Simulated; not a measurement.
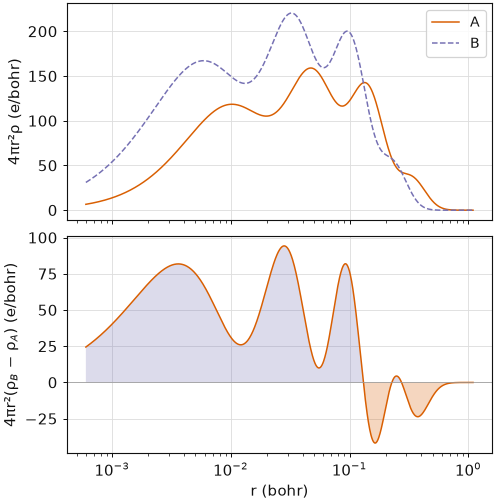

Two nuclei with the same 36 electrons, [Kr], were computed: Hs⁷²⁺; Po⁴⁸⁺. Level of theory: scalar-relativistic Kohn-Sham, r2SCAN, spin-unpolarised, spherical densities, finite nucleus. Computed with the in-house radial solver.

The plot shows both radial densities and the radial density of run B less that of run A; on the logarithmic r axis, areas aren't charges.

Q: Assign A and B and describe the change of the density.

Answer: A is Po⁴⁸⁺; B is Hs⁷²⁺. B holds 6.7 electrons more than A where the difference is positive (most at r = 0.028 bohr) and 6.7 electrons fewer where it is negative (most at r = 0.16 bohr), with no net change. The larger nuclear charge draws every shell in.

Of two timed runs behind this, the shorter took 0.1 s of wall time and the longer 0.12 s, on one thread (processor not recorded).
